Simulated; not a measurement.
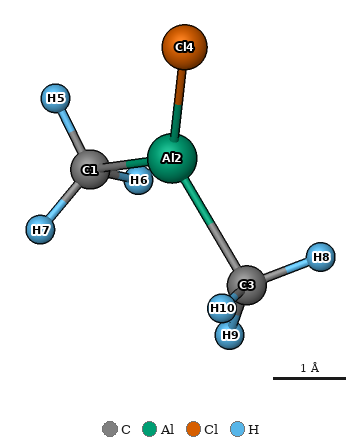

*The input geometry (ball-and-stick view, seen at a tilt; atoms are numbered from 1 in the order of the input). Sticks mark near contacts.*

**Single-point calculation, with input and output: C2H6AlCl (charge +1)**

C2H6AlCl, charge +1, multiplicity 2, computed with MP2/def2-SVP, UHF.

The geometry was optimised with B3LYP/def2-SVP.

### The input
```yaml
crystal:
  periodic: [false, false, false]
  atoms:
    - symbol: C
      position_ang: [-0.443012, 1.361327, -0.873923]
    - symbol: Al
      position_ang: [-0.360372, -0.619014, -0.464991]
    - symbol: C
      position_ang: [0.745351, -0.810963, 1.260585]
    - symbol: Cl
      position_ang: [-1.169525, -2.209857, -1.483122]
    - symbol: H
      position_ang: [-1.057703, 1.330301, -1.790659]
    - symbol: H
      position_ang: [-0.934131, 1.862365, -0.027929]
    - symbol: H
      position_ang: [0.585040, 1.712373, -1.041632]
    - symbol: H
      position_ang: [-0.000734, -1.316859, 1.896186]
    - symbol: H
      position_ang: [1.087001, 0.158386, 1.639530]
    - symbol: H
      position_ang: [1.548185, -1.468059, 0.886055]
basis:
  gaussian:
    orbitals: def2-SVP
total_charge: 1
magnetization:
  spin_polarized: true
  initial_magnetization: 1
correlation:
  method: mp2
  frozen_orbitals: {Al: 5, C: 1, Cl: 5, H: 0}
```

Launched with:
```bash
dft run molecule.yaml --threads 1 --pin off --max-ram 3480MiB --events-out events.jsonl --progress --plain --runs-dir runs
```

### Output
```
Functional definition: HF
  name "HF"
  exchange = exact_x
  correlation = 0
923 factors; integrals over basis functions are off by at most 1.2e-3 eV
mean field evaluation 1: about -21225.5527 eV, gradient 2.2e1 eV
mean field evaluation 2: about -21225.5571 eV, gradient 2.2e1 eV
mean field evaluation 4: about -21228.4844 eV, gradient 2.0e0 eV
mean field evaluation 8: about -21228.5588 eV, gradient 1.6e-1 eV
mean field evaluation 16: about -21228.2454 eV, gradient 2.5e0 eV
mean field -21228.56082046 eV, -780.1352209165 hartree, gradient 1.9e-6 eV, S^2 0.815816; 4 other end points of the search recorded, 0 dependent functions left out
12 core orbitals not correlated: weight in the atoms' cores, before any rotation towards them, 1.000 or more for the frozen orbitals, at most 0.000 for the correlated occupied ones
reference -21228.56082046 eV, -780.1352209165 hartree; 12, 11 occupied and 70, 71 virtual orbitals, 923 factors
second order -12.51267497 eV of doubles, -0.00000000 eV of singles
Total energy: -21241.07349543 eV, -780.5950532403 hartree
```

### Key numbers

| quantity | value |
| --- | --- |
| outcome | converged |
| total energy | −780.595053 hartree |
| SCF energy | −780.135221 hartree |
| MP2 energy | −780.595053 hartree |
| correlation energy | −0.459832 hartree |
| basis functions | 94 |
| ⟨S²⟩ | 0.816 |
| SCF solution under orbital rotations | stable |
| hardware | 1 thread of Arm Neoverse V2, 24 GiB of memory available, shared host |
| wall time | 3.3 s |
| peak memory | 0.19 GiB |
